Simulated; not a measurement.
# Charge states of Ca_Al in AlN

Ca on an Al site (Ca_Al) in AlN (P6₃mc), in a supercell of 96 atoms, by PBE. Formation energies are given with chemical potentials of the pure elements. For Al that is the Al-rich limit. Other conditions shift all charge states alike, by an amount that depends on the compounds of Ca too. The solid line is the lowest formation energy, dotted lines continue each charge state, and the slope is the charge.

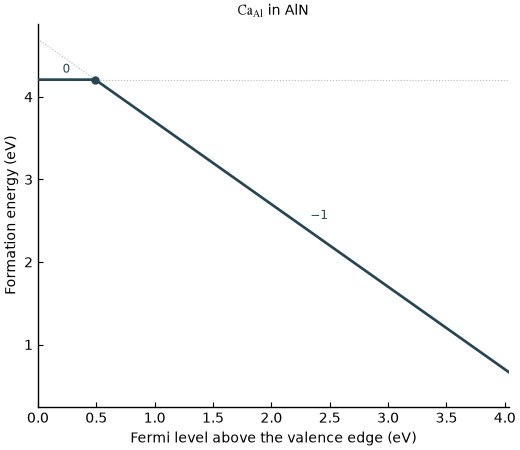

As the Fermi level rises through the gap, the lowest state goes 0 → −1. The transition level is ε(0/−1) = 0.49 eV, counted from the valence edge.

Charge states from 0 to −1 were run. Charged states carry corrections for the periodic images and the potential's zero, of up to 0.11 eV. The gap of 4.03 eV is that of PBE, which is as a rule too small; with a hybrid functional levels can move by an eV or more too. The chemical potential of Ca is that of the pure element; where a compound with the host's elements holds it more firmly, the true limit is lower, which raises all these energies alike and leaves the levels alone.

Values given without a source come from calculations.

Measured cost of this study's runs, whether or not they are used above, all on 4 threads of Arm Neoverse V1, shared host:

| run | level | formula | atoms | charge | k-mesh | cutoff | wall time |
| --- | --- | --- | --- | --- | --- | --- | --- |
| relaxation of atoms | PBE, spin-polarised | CaAl47N48 | 96 | 0 | 1×1×1 | 420 eV | 2.9 min |
| relaxation of atoms | PBE | CaAl47N48 | 96 | -1 | 1×1×1 | 420 eV | 41 s |
| relaxation of atoms | PBE | AlN | 48 | 0 | 1×1×2 | 420 eV | 5.3 s |
| SCF and fields at the nuclei, from a saved state | PBE, spin-polarised | CaAl47N48 | 96 | 0 | 1×1×1 | 420 eV | 23 s |
| SCF, from a saved state | PBE | CaAl47N48 | 96 | -1 | 1×1×1 | 420 eV | 11 s |
| SCF, from a saved state | PBE, spin-polarised | CaAl47N48 | 96 | 0 | 1×1×1 | 420 eV | 31 s |
| SCF | PBE | AlN | 48 | 0 | 1×1×2 | 420 eV | 3.5 s |
| SCF and bands | PBE | AlN | 4 | 0 | 10×10×6 | 420 eV | 1.6 s |
| place-levels (post-processing) | PBE | CaAl47N48 | 96 | 0 | – | – | 0.28 s |

Each time is that of one step. Some steps read the files of earlier runs, which need not all be listed here.
